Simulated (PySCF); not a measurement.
**Atomic calculation, with input and output: Fr⁻**

System: Fr⁻, configuration 1s2 2s2 2p6 3s2 3p6 3d10 4s2 4p6 4d10 4f14 5s2 5p6 5d10 6s2 6p6 7s2, multiplicity 1.
Method: unrestricted TPSS, aug-cc-pwCVTZ-X2C, spin-free X2C-1e, Gaussian nucleus (PySCF).

### Input file
```python
from pyscf import gto, scf, dft, mp, cc
import basis_set_exchange as bse
mol = gto.M(atom="Fr 0 0 0", charge=-1, spin=0, symmetry="D2h",
            basis=gto.basis.parse(bse.get_basis("aug-cc-pwCVTZ-X2C", elements=["Fr"], fmt="nwchem")),
            nucmod="G")
mf = dft.UKS(mol, xc="TPSS").sfx2c1e()
mf.irrep_nelec = {'Ag': (13, 13), 'B1g': (3, 3), 'B2g': (3, 3), 'B3g': (3, 3), 'Au': (1, 1), 'B1u': (7, 7), 'B2u': (7, 7), 'B3u': (7, 7)}
mf.kernel()
```

The script is an equivalent of what the driver set up; the driver started from orbitals of its own, so the log can be shorter than this script's would be, and it computed the properties (radii, ⟨L²⟩, response) afterwards. It held the occupations shell by shell, which the script's counts by irreducible representation don't always enforce.

Hardware: 1 CPU thread, shared host.

### Output (extracts)
```
damping factor = 0
level_shift factor = 0
DIIS = <class 'pyscf.scf.diis.CDIIS'>
diis_start_cycle = 1
diis_space = 10
diis_damp = 0
SCF conv_tol = 1e-09
SCF conv_tol_grad = None
number electrons alpha = 44  beta = 44
XC functionals = TPSS
    J. Tao, J. P. Perdew, V. N. Staroverov, and G. E. Scuseria.,  Phys. Rev. Lett. 91, 146401 (2003)
    J. P. Perdew, J. Tao, V. N. Staroverov, and G. E. Scuseria.,  J. Chem. Phys. 120, 6898 (2004)
    J. Tao, J. P. Perdew, V. N. Staroverov, and G. E. Scuseria.,  Phys. Rev. Lett. 91, 146401 (2003)
    J. P. Perdew, J. Tao, V. N. Staroverov, and G. E. Scuseria.,  J. Chem. Phys. 120, 6898 (2004)
cycle= 1 E= -24261.8480453244  delta_E= -0.00681  |g|= 0.0273  |ddm|=  1.5
cycle= 2 E= -24261.8482720185  delta_E= -0.000227  |g|= 0.0232  |ddm|= 4.71
cycle= 3 E= -24261.8489337161  delta_E= -0.000662  |g|= 0.00615  |ddm|=  1.9
cycle= 4 E= -24261.8489422323  delta_E= -8.52e-06  |g|= 0.000507  |ddm|= 0.255
cycle= 5 E= -24261.8489432252  delta_E= -9.93e-07  |g|= 0.000154  |ddm|= 0.24
cycle= 6 E= -24261.848943297  delta_E= -7.19e-08  |g|= 8.49e-06  |ddm|= 0.0435
cycle= 7 E= -24261.8489432975  delta_E= -4.29e-10  |g|= 1.94e-06  |ddm|= 0.00275
converged SCF energy = -24261.8489432975  <S^2> = -1.4210855e-14  2S+1 = 1
```

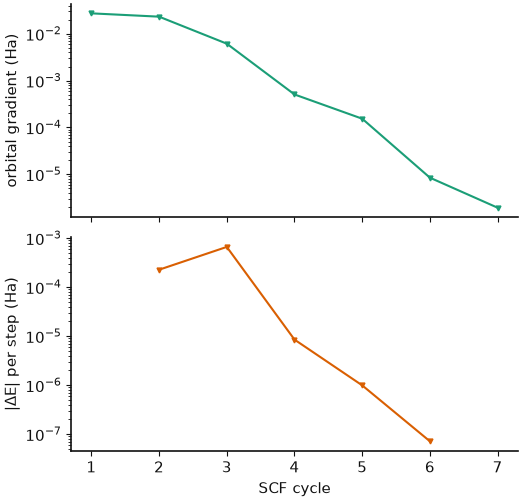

**Figure 1.** Convergence: orbital gradient and change of the energy from step to step (the smallest changes aren't drawn) against the SCF cycle. The residual falls at every step. It goes from 0.027 to 1.9×10⁻⁶ in 7 steps.

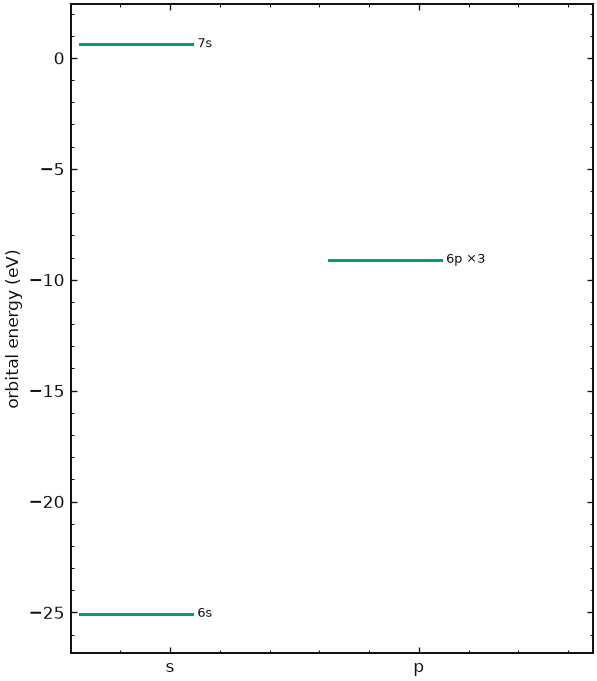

**Figure 2.** Orbital energies of the mean field, from the top down to −25.1 eV, by angular momentum; ×n counts the orbitals under one label. The highest filled orbital is 7s at 0.629 eV, the lowest empty one p at 1.12 eV. A filled level above zero isn't a property of the atom (see the remarks).

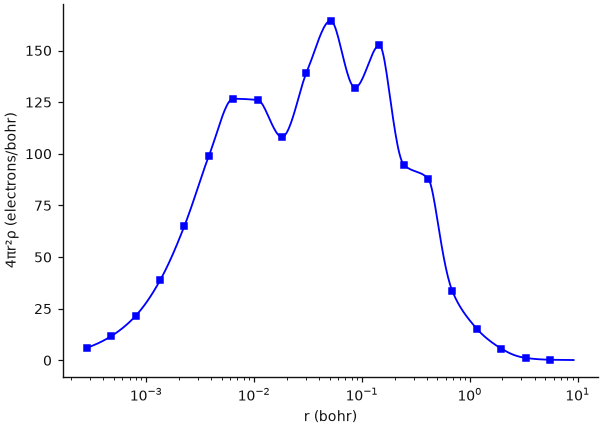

**Figure 3.** Spherically averaged radial density 4πr²ρ of the mean field; markers are the stored points, which are sparse, and the line is a monotone interpolation between them. The largest stored value is 164 electrons/bohr at r = 0.051 bohr. Root-mean-square radii of the shells: 5s 0.796, 5p 0.897, 5d 1.11, 6s 1.88, 6p 2.40, 7s 8.12 bohr. That of 7s is set by the basis, since the level lies above zero.

### Key numbers

- outcome: converged; a filled orbital lies above zero
- total energy: −24261.8489 hartree
- SCF iterations: 7
- CPU time: 27 s (integrals apart)

### Notes

The highest filled orbital (7s, 0.629 eV) lies above zero. That is common for anions, where the functional's self-interaction leaves the outer electrons unbound; only the finite basis holds them, so such levels depend on it. Radii and densities are those of the two-component orbitals, without the picture-change correction, so the innermost s shells come out slightly too small (about 1 % for 1s near Z = 40, more for heavier atoms).
